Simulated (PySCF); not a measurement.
# SiHCl3: geometry relaxation (part 1 of 2)

SiHCl3, computed with r2SCAN/def2-SVP, RKS, dispersion D4 (PySCF 2.14.0).

The atoms were displaced at random from an optimised geometry. Figures and captions count atoms from 1; the log counts them from 0 in places.

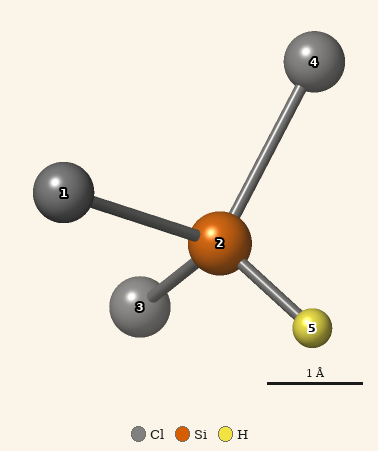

The starting structure (ball-and-stick view, seen at a tilt; atoms are numbered from 1 in the order of the input). Bond lengths as drawn: Cl–Si 1.99 to 2.22 Å and H–Si 1.40 Å.

## Input (input.py)
```python
from pyscf import gto, dft
from pyscf.geomopt.geometric_solver import kernel as optimise

mol = gto.M(
    atom=[
    ('Cl', (1.829620, -0.538944, 0.952517)),
    ('Si', (-0.148679, 0.057208, 0.223092)),
    ('Cl', (0.036798, 1.927719, -0.440690)),
    ('Cl', (-0.532485, -1.204160, -1.558557)),
    ('H', (-1.237028, -0.072701, 1.101932)),
],
    basis='def2-svp',
    max_memory=1860,
    charge=0,
    verbose=3,
)

ks = dft.RKS(mol, xc='r2scan')
ks = ks.density_fit()
ks.disp = 'd4'
converged, mol_eq = optimise(ks, maxsteps=100)
print('converged:', converged)
print(mol_eq.tostring())

ks.reset(mol_eq)
mol = mol_eq
ks.kernel()
e_final = ks.e_tot
print('E(%s) = %.9f' % ('R2SCAN', e_final))
```

Run as:
```bash
OMP_NUM_THREADS=1 python input.py
```

## Log
```
#|     Arguments passed to driver run_optimizer():      |#
customengine              <pyscf.geomopt.geometric_solver.PySCFEngine object>
maxiter                   100
----------------------------------------------------------
Custom engine selected.
Bonds will be generated from interatomic distances less than 1.20 times sum of covalent radii
15 internal coordinates being used (instead of 15 Cartesians)
Internal coordinate system (atoms numbered from 1):
Distance 1-2
Distance 2-3
Distance 2-4
Distance 2-5
Angle 1-2-3
Angle 1-2-4
Angle 1-2-5
Angle 3-2-4
Angle 3-2-5
Angle 4-2-5
Translation-X 1-5
Translation-Y 1-5
Translation-Z 1-5
Rotation-A 1-5
Rotation-B 1-5
Rotation-C 1-5
<class 'geometric.internal.Distance'> : 4
<class 'geometric.internal.Angle'> : 6
<class 'geometric.internal.TranslationX'> : 1
<class 'geometric.internal.TranslationY'> : 1
<class 'geometric.internal.TranslationZ'> : 1
<class 'geometric.internal.RotationA'> : 1
<class 'geometric.internal.RotationB'> : 1
<class 'geometric.internal.RotationC'> : 1
> ===== Optimization Info: ====
> Job type: Energy minimization
> Maximum number of optimization cycles: 100
> Initial / maximum trust radius (Angstrom): 0.100 / 0.300
> Convergence Criteria:
> Will converge when all 5 criteria are reached:
>  |Delta-E| < 1.00e-06
>  RMS-Grad  < 3.00e-04
>  Max-Grad  < 4.50e-04
>  RMS-Disp  < 1.20e-03
>  Max-Disp  < 1.80e-03
> === End Optimization Info ===

Geometry optimization cycle 1
Cartesian coordinates (Angstrom)
 Atom        New coordinates             dX        dY        dZ
  Cl   1.829620  -0.538944   0.952517    0.000000  0.000000 -0.000000
  Si  -0.148679   0.057208   0.223092    0.000000 -0.000000  0.000000
  Cl   0.036798   1.927719  -0.440690    0.000000  0.000000  0.000000
  Cl  -0.532485  -1.204160  -1.558557    0.000000  0.000000  0.000000
   H  -1.237028  -0.072701   1.101932    0.000000  0.000000  0.000000

WARN: Mole.unit (angstrom) is changed to Bohr

converged SCF energy = -1670.19255079063
--------------- DFRKS_Scanner gradients ---------------
         x                y                z
0 Cl     0.0386160628    -0.0087565282     0.0083315992
1 Si    -0.0525716439     0.0453648084     0.0463155541
2 Cl    -0.0002382298    -0.0204164741     0.0043235595
3 Cl    -0.0058667280    -0.0217068734    -0.0352236698
4 H     0.0194280604     0.0053802454    -0.0230769005
----------------------------------------------
cycle 1: E = -1670.19255079  dE = -1670.19  norm(grad) = 0.108282
Step    0 : Gradient = 4.843e-02/8.347e-02 (rms/max) Energy = -1670.1925507906
Hessian Eigenvalues: 5.00000e-02 5.00000e-02 5.00000e-02 ... 2.50000e-01 2.50000e-01 3.53525e-01

Geometry optimization cycle 2
Cartesian coordinates (Angstrom)
 Atom        New coordinates             dX        dY        dZ
  Cl   1.731979  -0.545744   0.927618   -0.097641 -0.006800 -0.024899
  Si  -0.104709   0.052064   0.149890    0.043970 -0.005144 -0.073202
  Cl   0.051173   1.973497  -0.467464    0.014375  0.045778 -0.026774
  Cl  -0.498973  -1.181803  -1.496614    0.033512  0.022357  0.061943
   H  -1.197774  -0.121758   1.129402    0.039254 -0.049057  0.027470
converged SCF energy = -1670.20954544219
--------------- DFRKS_Scanner gradients ---------------
         x                y                z
0 Cl     0.0105081070    -0.0034116779     0.0017969020
1 Si    -0.0078750913     0.0220057552     0.0077497530
2 Cl     0.0006324955    -0.0084658396     0.0019617286
3 Cl    -0.0015975810    -0.0087863195    -0.0105826335
4 H    -0.0021382981    -0.0012917165    -0.0004765301
----------------------------------------------
cycle 2: E = -1670.20954544  dE = -0.0169947  norm(grad) = 0.0317135
Step    1 : Displace = 7.773e-02/1.064e-01 (rms/max) Trust = 1.000e-01 (=) Grad = 1.418e-02/2.462e-02 (rms/max) E (change) = -1670.2095454422 (-1.699e-02) Quality = 1.297
Hessian Eigenvalues: 4.99345e-02 5.00000e-02 5.00000e-02 ... 2.49969e-01 2.57269e-01 3.47314e-01

Geometry optimization cycle 3
Cartesian coordinates (Angstrom)
 Atom        New coordinates             dX        dY        dZ
  Cl   1.695533  -0.547318   0.932085   -0.036445 -0.001575  0.004467
  Si  -0.079672   0.029012   0.115729    0.025037 -0.023052 -0.034161
  Cl   0.044040   1.979435  -0.478831   -0.007134  0.005938 -0.011367
  Cl  -0.492398  -1.163607  -1.481019    0.006575  0.018196  0.015595
   H  -1.150955  -0.124466   1.121412    0.046819 -0.002708 -0.007990
converged SCF energy = -1670.21088216652
--------------- DFRKS_Scanner gradients ---------------
         x                y                z
0 Cl    -0.0053747561     0.0011126609    -0.0023143617
1 Si     0.0041831081    -0.0003744784    -0.0048121572
2 Cl    -0.0001126907    -0.0027843743     0.0012470321
3 Cl     0.0013170919     0.0030359430     0.0057142092
4 H    -0.0004243806    -0.0009439413     0.0005092169
----------------------------------------------
cycle 3: E = -1670.21088217  dE = -0.00133672  norm(grad) = 0.0114251
Step    2 : Displace = 3.550e-02/4.518e-02 (rms/max) Trust = 1.414e-01 (+) Grad = 5.109e-03/6.603e-03 (rms/max) E (change) = -1670.2108821665 (-1.337e-03) Quality = 0.770
Hessian Eigenvalues: 4.96418e-02 5.00000e-02 5.00000e-02 ... 2.49944e-01 2.60202e-01 3.40072e-01

Geometry optimization cycle 4
Cartesian coordinates (Angstrom)
 Atom        New coordinates             dX        dY        dZ
  Cl   1.711921  -0.547031   0.937049    0.016388  0.000287  0.004964
  Si  -0.078767   0.026231   0.117929    0.000906 -0.002782  0.002199
  Cl   0.044919   1.977912  -0.482070    0.000879 -0.001523 -0.003239
  Cl  -0.494495  -1.167939  -1.497848   -0.002097 -0.004332 -0.016829
   H  -1.151640  -0.117851   1.121609   -0.000686  0.006615  0.000197
converged SCF energy = -1670.21106289789
--------------- DFRKS_Scanner gradients ---------------
         x                y                z
0 Cl    -0.0001106197    -0.0000740874     0.0000218015
1 Si     0.0004218808     0.0022522408    -0.0007611581
2 Cl    -0.0001572746    -0.0015884995     0.0008038044
3 Cl    -0.0001610347    -0.0004053234     0.0000538118
4 H    -0.0003889012    -0.0001716665     0.0002398110
----------------------------------------------
cycle 4: E = -1670.2110629  dE = -0.000180731  norm(grad) = 0.00307793
Step    3 : Displace = 1.086e-02/1.597e-02 (rms/max) Trust = 2.000e-01 (+) Grad = 1.376e-03/2.415e-03 (rms/max) E (change) = -1670.2110628979 (-1.807e-04) Quality = 0.858
Hessian Eigenvalues: 4.85371e-02 4.99998e-02 5.00000e-02 ... 2.38602e-01 2.52643e-01 3.22182e-01

Geometry optimization cycle 5
Cartesian coordinates (Angstrom)
 Atom        New coordinates             dX        dY        dZ
  Cl   1.717037  -0.547292   0.934652    0.005115 -0.000262 -0.002397
  Si  -0.074395   0.023588   0.114729    0.004371 -0.002642 -0.003200
  Cl   0.048906   1.977447  -0.489533    0.003988 -0.000466 -0.007463
  Cl  -0.489703  -1.166248  -1.503611    0.004792  0.001691 -0.005762
   H  -1.146121  -0.117044   1.118984    0.005519  0.000808 -0.002625
converged SCF energy = -1670.21107216994
--------------- DFRKS_Scanner gradients ---------------
         x                y                z
0 Cl     0.0000791774    -0.0000531713     0.0001317813
1 Si    -0.0000668211     0.0007458935    -0.0002129422
2 Cl    -0.0001243250    -0.0005468577     0.0003359031
3 Cl    -0.0001253241    -0.0001317692     0.0000001584
4 H    -0.0001609780    -0.0000084495     0.0001086233
----------------------------------------------
cycle 5: E = -1670.21107217  dE = -9.27205e-06  norm(grad) = 0.0010634
Step    4 : Displace = 2.465e-03/3.088e-03 (rms/max) Trust = 2.828e-01 (+) Grad = 4.756e-04/7.786e-04 (rms/max) E (change) = -1670.2110721699 (-9.272e-06) Quality = 0.764
Hessian Eigenvalues: 2.42807e-02 4.99998e-02 5.00000e-02 ... 2.48079e-01 2.58474e-01 3.07859e-01

Geometry optimization cycle 6
Cartesian coordinates (Angstrom)
 Atom        New coordinates             dX        dY        dZ
  Cl   1.726814  -0.547444   0.927201    0.009777 -0.000151 -0.007451
  Si  -0.064440   0.021315   0.106460    0.009955 -0.002273 -0.008269
  Cl   0.058920   1.977286  -0.502777    0.010014 -0.000161 -0.013244
  Cl  -0.479127  -1.165211  -1.513720    0.010577  0.001037 -0.010109
   H  -1.135052  -0.116571   1.111330    0.011069  0.000473 -0.007654
converged SCF energy = -1670.21107020518
--------------- DFRKS_Scanner gradients ---------------
         x                y                z
0 Cl     0.0000112298     0.0000134505     0.0001268707
1 Si    -0.0003271776    -0.0007686410     0.0003917290
2 Cl    -0.0000671525     0.0005549162    -0.0001594748
3 Cl    -0.0000717947     0.0001216550    -0.0000079543
4 H     0.0000528532     0.0000797217     0.0000157675
----------------------------------------------
cycle 6: E = -1670.21107021  dE = 1.96477e-06  norm(grad) = 0.0011113
Step    5 : Displace = 2.285e-03/2.699e-03 (rms/max) Trust = 3.000e-01 (+) Grad = 4.970e-04/9.227e-04 (rms/max) E (change) = -1670.2110702052 (+1.965e-06) Quality = -0.198
Hessian Eigenvalues: 9.21450e-03 4.99998e-02 5.00000e-02 ... 2.51983e-01 2.72198e-01 4.24927e-01

Geometry optimization cycle 7
Cartesian coordinates (Angstrom)
 Atom        New coordinates             dX        dY        dZ
  Cl   1.739889  -0.547401   0.916284    0.013075  0.000042 -0.010917
  Si  -0.051003   0.020206   0.094736    0.013437 -0.001110 -0.011724
  Cl   0.072642   1.977060  -0.518046    0.013722 -0.000226 -0.015268
  Cl  -0.465310  -1.165429  -1.525773    0.013817 -0.000218 -0.012053
   H  -1.121381  -0.116074   1.099691    0.013671  0.000498 -0.011638
converged SCF energy = -1670.21106456176
--------------- DFRKS_Scanner gradients ---------------
         x                y                z
0 Cl    -0.0000535214     0.0000451409     0.0001064050
1 Si    -0.0004077426    -0.0015587213     0.0007091938
2 Cl    -0.0000348328     0.0011599004    -0.0004349964
3 Cl    -0.0000443855     0.0002539707     0.0000095928
4 H     0.0001359560     0.0000996691    -0.0000228314
----------------------------------------------
cycle 7: E = -1670.21106456  dE = 5.64342e-06  norm(grad) = 0.00217861
Step    6 : Displace = 1.141e-03/1.500e-03 (rms/max) Trust = 1.142e-03 (-) Grad = 9.743e-04/1.760e-03 (rms/max) E (change) = -1670.2110645618 (+5.643e-06) Quality = -0.613
Hessian Eigenvalues: 1.76621e-03 4.99997e-02 5.00000e-02 ... 2.52570e-01 2.69685e-01 5.46897e-01

Geometry optimization cycle 8
Cartesian coordinates (Angstrom)
 Atom        New coordinates             dX        dY        dZ
  Cl   1.762049  -0.547064   0.896956    0.022160  0.000337 -0.019327
  Si  -0.028110   0.019737   0.074240    0.022894 -0.000469 -0.020496
  Cl   0.096274   1.976538  -0.542047    0.023632 -0.000522 -0.024001
  Cl  -0.441987  -1.167084  -1.545219    0.023322 -0.001655 -0.019445
   H  -1.098888  -0.115215   1.078891    0.022493  0.000859 -0.020801
converged SCF energy = -1670.21106087319
--------------- DFRKS_Scanner gradients ---------------
         x                y                z
0 Cl    -0.0001677856     0.0000705578     0.0000502045
1 Si    -0.0003547194    -0.0019635024     0.0008728087
2 Cl    -0.0000093180     0.0014969447    -0.0005888942
3 Cl    -0.0000238539     0.0003248939     0.0000618193
4 H     0.0001483790     0.0000727163    -0.0000308076
----------------------------------------------
cycle 8: E = -1670.21106087  dE = 3.68857e-06  norm(grad) = 0.00273944
Step    7 : Displace = 5.660e-04/8.774e-04 (rms/max) Trust = 5.705e-04 (-) Grad = 1.225e-03/2.178e-03 (rms/max) E (change) = -1670.2110608732 (+3.689e-06) Quality = -0.155
Hessian Eigenvalues: 1.73410e-04 4.99979e-02 5.00000e-02 ... 2.46744e-01 2.61401e-01 5.43980e-01

Geometry optimization cycle 9
Cartesian coordinates (Angstrom)
 Atom        New coordinates             dX        dY        dZ
  Cl   1.762528  -0.546959   0.896085    0.000479  0.000104 -0.000871
  Si  -0.027453   0.020298   0.073385    0.000656  0.000562 -0.000855
  Cl   0.097013   1.976376  -0.541903    0.000739 -0.000162  0.000144
  Cl  -0.441371  -1.167660  -1.545336    0.000616 -0.000576 -0.000118
   H  -1.098502  -0.115142   1.077978    0.000387  0.000072 -0.000913
converged SCF energy = -1670.21106535238
--------------- DFRKS_Scanner gradients ---------------
         x                y                z
0 Cl    -0.0002044791     0.0000683246     0.0000293496
1 Si    -0.0002432755    -0.0015765531     0.0006910265
2 Cl    -0.0000238892     0.0011886125    -0.0004495303
3 Cl    -0.0000275679     0.0002737359     0.0000856877
4 H     0.0000923875     0.0000491555     0.0000071366
```

Run time: the PySCF run behind this (5 atoms in its input) needed 1.9 min of wall time on one thread of Intel Xeon at 2.7 GHz. The host was shared with other jobs.
